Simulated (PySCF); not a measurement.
```tsv
atom	x (Å)	y (Å)	z (Å)
Ta	0.0000	0.0000	0.0000
N	1.1865	1.1865	1.1865
C	1.8724	1.8724	1.8724
N	-1.1865	-1.1865	1.1865
C	-1.8724	-1.8724	1.8724
N	1.1865	-1.1865	-1.1865
C	1.8724	-1.8724	-1.8724
N	-1.1865	1.1865	-1.1865
C	-1.8724	1.8724	-1.8724
```

Core potentials replace the inner electrons of Ta.

These are results of PySCF, UKS B3LYP, Ta def2-SVP with ECP60, N def2-SVP, C def2-SVP; non-relativistic Hamiltonian with scalar-relativistic core potentials where named; density fitting, not measurements.

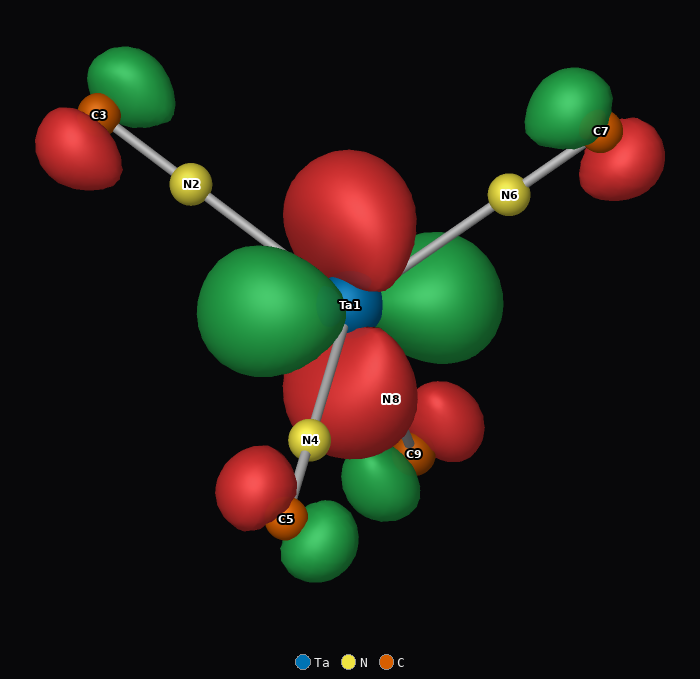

C4N4Ta (charge −1, triplet). The HOMO (α) at ±0.15 Å⁻³ᐟ² (green and red are the two phases), seen across its widest extent.

> Where does this orbital lie, and at what energy?

Its weight (Hirshfeld) is mainly on Ta1 (about 60 %), C3 (about 5 %), C5 (about 5 %), C7 (about 5 %) and C9 (about 5 %). It is one of a degenerate set, so its orientation is arbitrary. Its energy is −1.60 eV.

Time and hardware: the PySCF run behind this (9 atoms in its input) took 22 s of wall time on 4 threads of AMD EPYC 9R45 (Zen 5). The host was shared with other jobs.
